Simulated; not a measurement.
## Electronic structure of Lu$_{2}$GaN$_{3}$ in real space

```cif
data_structure
_symmetry_space_group_name_H-M 'P 1'
_symmetry_Int_Tables_number 1
_cell_length_a 5.7290
_cell_length_b 5.7290
_cell_length_c 8.4649
_cell_angle_alpha 90.000
_cell_angle_beta 90.000
_cell_angle_gamma 120.000
_cell_volume 240.60
loop_
_atom_site_label
_atom_site_type_symbol
_atom_site_fract_x
_atom_site_fract_y
_atom_site_fract_z
_atom_site_occupancy
Lu1 Lu 0.66667 0.33333 0.01189 1
Lu2 Lu 0.33333 0.66667 0.34523 1
Lu3 Lu 0.00000 0.00000 0.67856 1
Lu4 Lu 0.00000 0.00000 0.32144 1
Lu5 Lu 0.66667 0.33333 0.65477 1
Lu6 Lu 0.33333 0.66667 0.98811 1
Ga1 Ga 0.00000 0.00000 0.00000 1
Ga2 Ga 0.66667 0.33333 0.33333 1
Ga3 Ga 0.33333 0.66667 0.66667 1
N1 N 0.83333 0.16667 0.16667 1
N2 N 0.50000 0.50000 0.50000 1
N3 N 0.16667 0.83333 0.83333 1
N4 N 0.33333 0.16667 0.16667 1
N5 N 0.00000 0.50000 0.50000 1
N6 N 0.66667 0.83333 0.83333 1
N7 N 0.83333 0.66667 0.16667 1
N8 N 0.50000 0.00000 0.50000 1
N9 N 0.16667 0.33333 0.83333 1
```

Space group R-3m; a cell that goes back to a database of computed crystals (as listed there, or changed since), not necessarily the ambient phase; started from the Li2GaCu3-166 prototype, which need not be the ambient phase.

All numbers below come from DFT, r2SCAN+rVV10, plane waves, PAW.

Core electrons are frozen (PAW), and the valence fields are smoothed inside the atomic spheres.

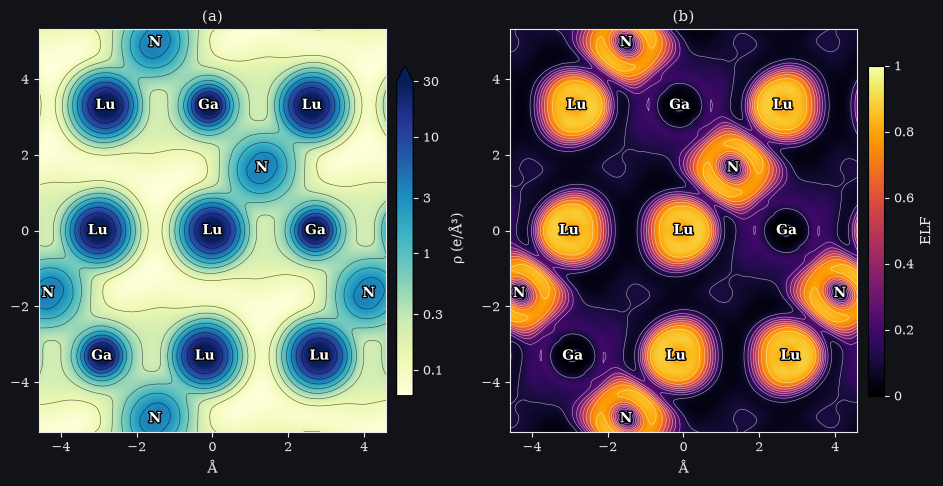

Figure 1. (a) valence electron density; (b) electron localisation function on the (110) plane of the conventional cell.

Q: Interpret the plot.

A: The plane passes through Lu, Ga and N nuclei. Lu–N (2.11 Å): ρ is about 0.73 e/Å³ halfway; the ELF peaks at about 0.85 in the valence shell of N, 0.6 Å from its nucleus, and drops to about 0.25 between the two atoms (no localised pair shows between them). Ga–N (2.17 Å): ρ at the midpoint is about 0.47 e/Å³; the ELF peaks at about 0.80 in the valence shell of N, 0.7 Å from its nucleus, and is about 0.35 at the midpoint. Between the atoms the lowest density in this plane is 0.06 e/Å³. The features right at Lu lie inside the PAW spheres, where the map follows smoothed inner orbitals and isn't to be read closely.

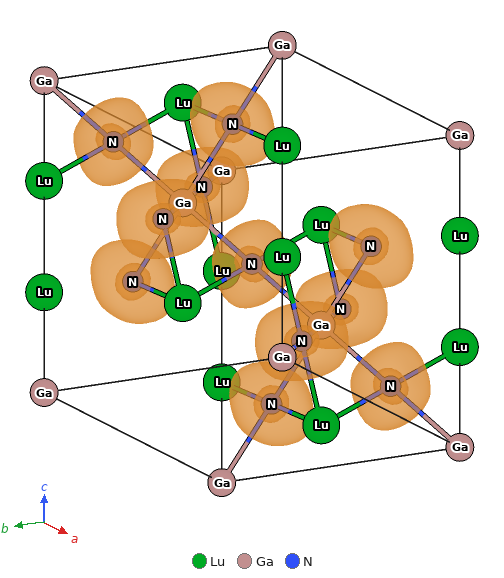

Figure 2. Isosurface of the electron localisation function at 0.65 (orange), seen at an oblique angle. Core shells and regions of very low density are left out. Sticks mark near contacts.

Q: Where are the electrons localised?

A: The surface consists of nine regions wrapped around N (the valence shell of each), counted in one cell of 18 atoms. Any copies at cell faces, edges or corners count once.

The r2SCAN+rVV10 relaxation behind this (6 atoms in its input) took 80 s (wall time) on 2 threads of Arm Neoverse V1, with a peak memory of 0.61 GiB. Command: `dft run input.yaml --threads 2 --pin off --max-ram 2211MiB --backend cpu --events-out ev --progress --plain --runs-dir out`. The host was shared with other jobs. The program was a development build.
